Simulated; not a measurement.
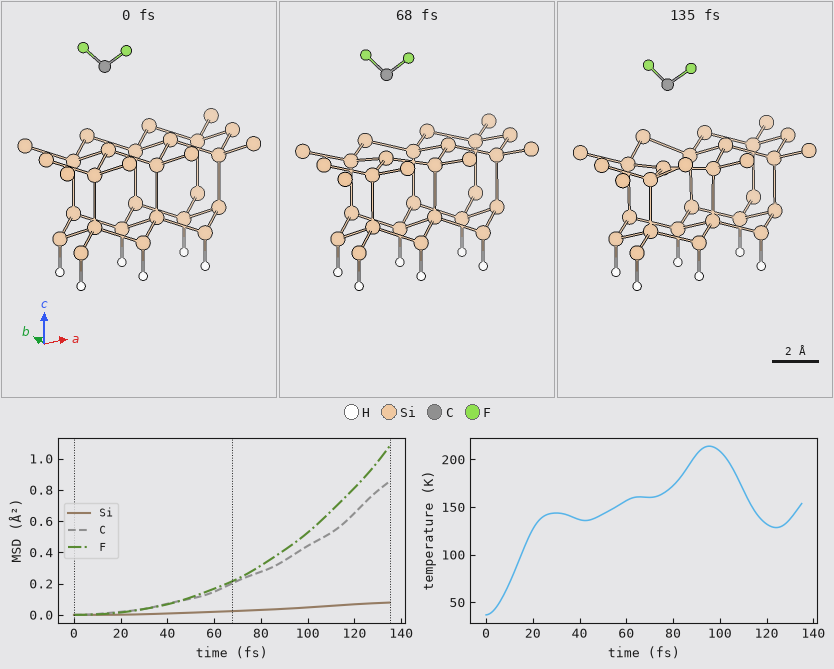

Molecular dynamics of CF2 on Si(111), underside capped with H (33 atoms in the cell), 135 fs long. Frames and the history of the run. The picture is a ball-and-stick view of the simulation cell, with the vacuum cut short, seen slightly off an axis. Bonds to atoms that aren't drawn are left out.

Computed with an electronic-structure code, DFT PBEsol, scalar-relativistic, plane waves, PAW. Settings: plane-wave cutoff 420 eV; k-point mesh 1 × 2 × 1; Fermi-Dirac smearing 0.05 eV; 12 atoms held fixed; constant energy (NVE); time step 0.75 fs; at the start 3 atoms move with typed velocities and the others are at rest.

> What do the frames and curves show?

In the second half of the run the atoms are, in the root-mean-square, this far from where they began (common drift taken out): F 0.76 Å, C 0.69 Å, Si 0.22 Å. Against the typical shortest distance between atoms in the first frame, about 2.4 Å, the C and F atoms wander away from their sites and keep going, while the Si atoms only vibrate. Over the second half the temperature averages 170 K (spread ±28 K). It is well above the start because potential energy is released as heat. The potential energy in the second half lies on average 10.9 meV per atom below the first frame. The total energy stays between −0.0043 and 0 meV per atom of its start. A straight-line fit has a slope that amounts to +0.00033 meV per atom over 135 fs (under 0.1 % of the mean kinetic energy), and the ripple about it is under 0.1 % of the kinetic energy's fluctuation. With a drift under 2 % and a ripple under 7 %, the integration is accurate.

Limits of the set-up: the k-point mesh may be coarse for a cell with partly filled bands; the periodic images lie only 7.7 Å apart, so the values are limited by the cell's size.

The run took 28 min on 2 threads of Intel(R) Xeon(R) Platinum 8259CL CPU @ 2.50GHz (Skylake/Cascade Lake), with other jobs on the host, peak memory 2.2 GiB.

PAW datasets: the set soft_1.
